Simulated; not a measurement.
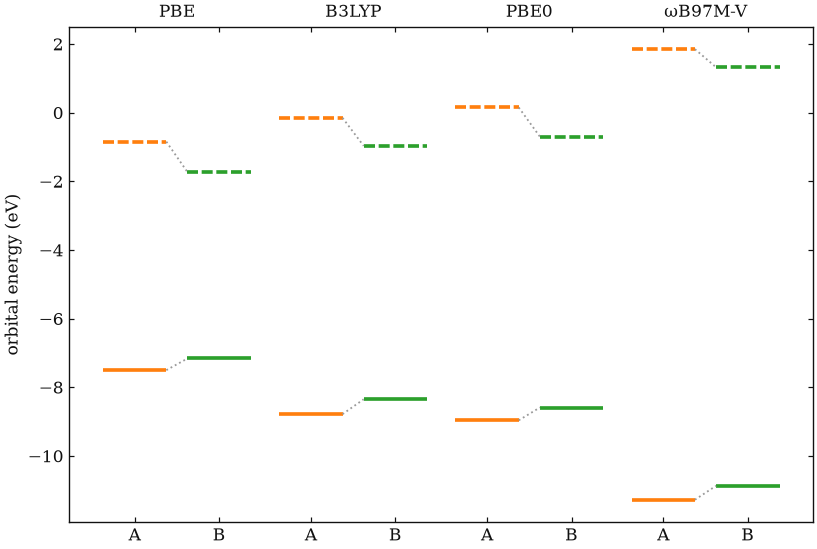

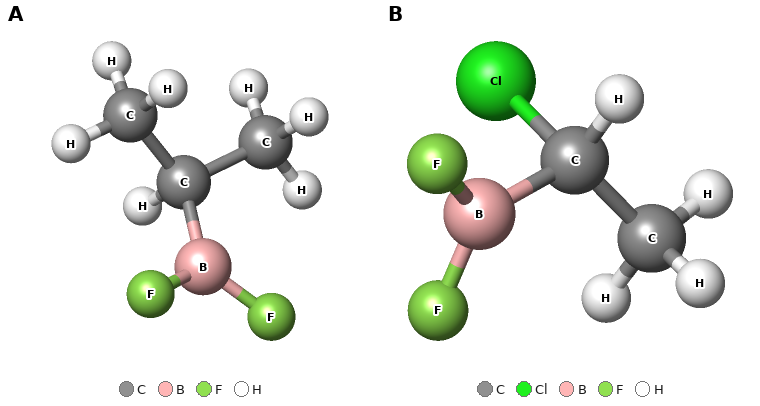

One change: A, C₃H₇BF₂ (SMILES CC(C)B(F)F), becomes B, C₂H₄BClF₂ (SMILES C[C@@H](Cl)B(F)F). CH₃ on C is replaced by Cl. HOMO (solid) and LUMO (dashed) computed in def2-TZVPP at PBE0-D4/def2-TZVP geometries, both minima by their frequencies, gas phase. Empty levels above zero depend strongly on the basis.

Q: What does the change do to HOMO and LUMO?

A: PBE: the HOMO rises by 0.34 eV, the LUMO falls by 0.89 eV, and the separation goes from 6.66 to 5.43 eV. B3LYP: the HOMO rises by 0.43 eV, the LUMO falls by 0.82 eV, and the separation goes from 8.63 to 7.38 eV. PBE0: the HOMO rises by 0.37 eV, the LUMO falls by 0.85 eV, and the separation goes from 9.12 to 7.89 eV. ωB97M-V: the HOMO rises by 0.41 eV, the LUMO falls by 0.53 eV, and the separation goes from 13.13 to 12.20 eV.

Q: Do the functionals agree on the effect?

A: They agree on the direction for both levels; the HOMO shift lies between 0.34 and 0.43 eV and the LUMO shift between −0.89 and −0.53 eV, while the separations themselves differ by up to 6.8 eV between functionals.

Caveats: one conformer of each flexible molecule.
